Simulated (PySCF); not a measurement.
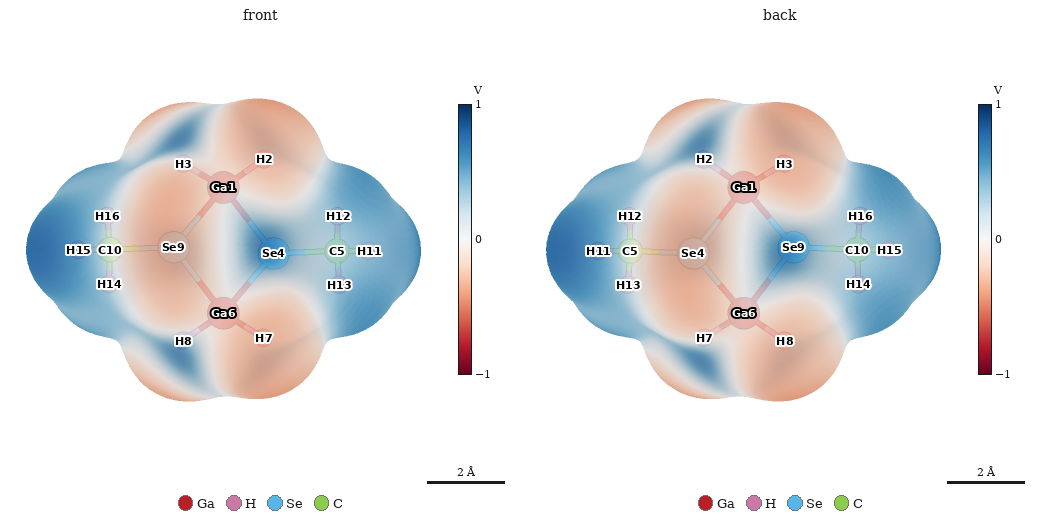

C2H10Ga2Se2 ((H2Ga-mu-SeMe)2). The electrostatic potential painted on the density surface at 0.001 e/bohr³, seen from the front and from behind; the colour scale runs from red (negative) to blue (positive).

Geometry: PBE0-D3(BJ)/def2-SVP.

Computed with wB97X-D/def2-SVPD, SCF density, gas phase in PySCF 2.14.0.

The calculation's input:

```
{"job": {"kind": "uv", "xc": "wB97X-D", "basis": "def2-SVPD", "ip": false, "nstates": 15}, "charge": 0, "multiplicity": 1}
Ga    -0.356328    -1.121501     1.169954
H      0.019104    -0.715465     2.637467
H     -1.018988    -2.450387     0.666459
Se    -1.688946     0.823423     0.291759
C     -1.264831     2.140673     1.680622
Ga     0.333928     1.114492    -1.168714
H      0.996412     2.450665    -0.684448
H     -0.048422     0.691665    -2.629679
Se     1.674988    -0.818137    -0.276086
C      1.274937    -2.141840    -1.665528
H     -2.199283     2.647240     1.951657
H     -0.846157     1.628849     2.556055
H     -0.543086     2.867109     1.286893
H      0.856747    -1.636229    -2.544773
H      2.216702    -2.638615    -1.929620
H      0.558863    -2.875890    -1.275579
```

Command:

```sh
OMP_NUM_THREADS=1 python probes_run.py task.json out
```

Describe the electrostatic potential map.

Answer. The most negative region (about −0.4 V) lies over the H and Se atoms, the most positive (about +0.8 V) over H11 and H15.

Cost: the TDDFT wB97X-D/def2-SVPD run behind this (16 atoms in its input) took 5 min of wall time on one thread of Intel Xeon at 2.7 GHz, with a peak memory of 1.6 GiB. The host was shared, so the time is rough.
